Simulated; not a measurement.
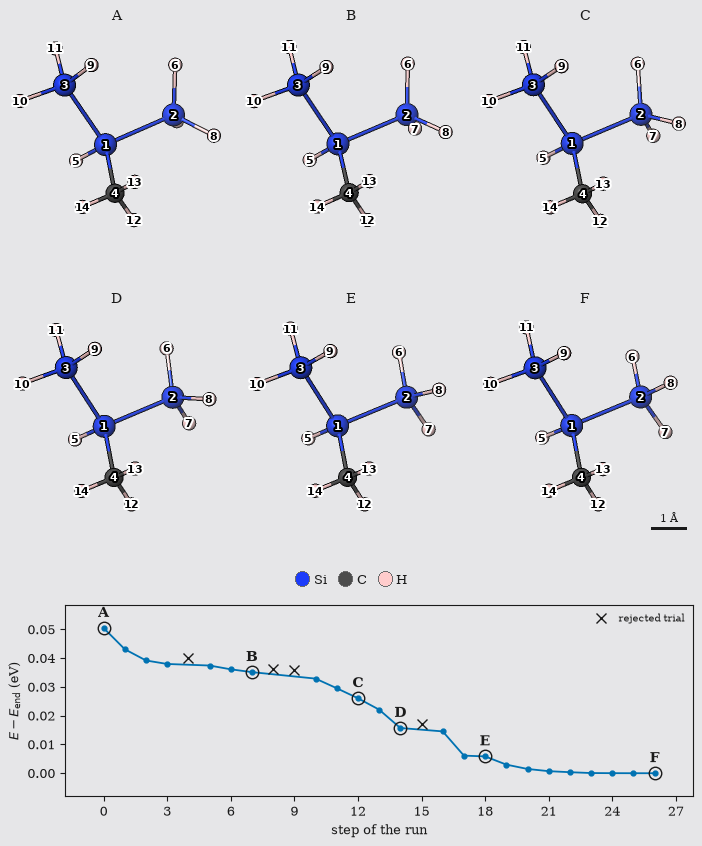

Frames of a relaxation of CH₁₀Si₃, marked on the history of the run. The picture is a ball-and-stick view, seen at a tilt.

It is one of the separated products of a reaction.

Level of theory: RKS PBE0-D4/def2-TZVP. Settings: force threshold 0.005 eV/Å; at most 200 steps.

> What happens along the run?

The largest move after the best rigid fit is that of H7, 1.22 Å. Largest moves by element: H 1.22 Å, Si 0.18 Å, C 0.17 Å. Some distances before and after: Si1–H5 1.504 → 1.493 Å, Si1–C4 1.875 → 1.883 Å, Si1–Si2 2.348 → 2.340 Å, Si2–H6 1.493 → 1.488 Å. Among the angles between lasting bonds that change: Si3–Si1–H5 105.0° → 108.0°, Si2–Si1–C4 113.2° → 111.1°. Among other motions, groups turn about Si1–Si2 by about 55°. Over 22 accepted moves (26 points after the start) the energy falls by 0.051 eV. Largest force component: 0.32 eV/Å at the start, 0.002 eV/Å at the end. The line search rejected the trial steps at points 4, 8, 9, 15 of the run, counted from 0. The run took about 50 s of wall time on a shared GPU. From step 0 to 7: H7 moves most (0.25 Å), energy −0.015 eV. From step 7 to 12: H8 moves most (0.29 Å), energy −0.009 eV. From step 12 to 14: H8 moves most (0.23 Å), energy −0.010 eV. From step 14 to 18: H atoms move most (0.32 Å), energy −0.010 eV. From step 18 to 26: H atoms move most (0.22 Å), energy −0.006 eV.

Hardware used: one NVIDIA H100 GPU, with 4 threads of AMD EPYC 7R13. The host and GPU were shared, and the program was a development build.
